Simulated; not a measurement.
# Phonon sideband

A model of a colour centre with displaced harmonic modes; the modes are chosen for illustration and stand for no material. The left panel shows six vibrations and how strongly an electronic transition excites each, the right one the spectrum that follows, at 150 K, 200 K and 400 K. The transition without any vibration lies at 3.083 eV (dashed).

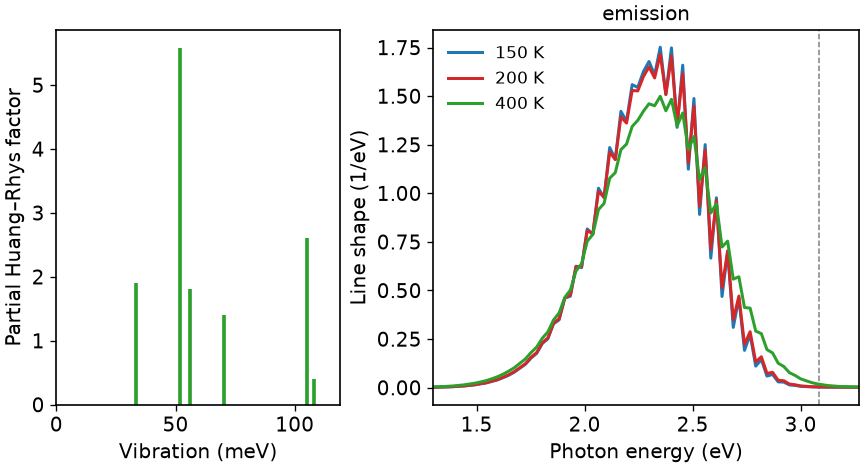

The Huang–Rhys factors add up to 13.70, the mean number of quanta that the transition leaves behind at low temperature. The mode at 52.0 meV carries the largest part of the relaxation energy, which is 0.87 eV in all. At absolute zero the zero-phonon line has a share exp(−13.70) = 1.1 × 10⁻⁶ of the line shape, before the factor of the photon energy that emission and absorption add, so the spectrum is all sideband.

Values given without a source come from calculations.

Run time: 9.6 s on 1 thread of Arm Neoverse N1, shared host (sum-sidebands (post-processing)).
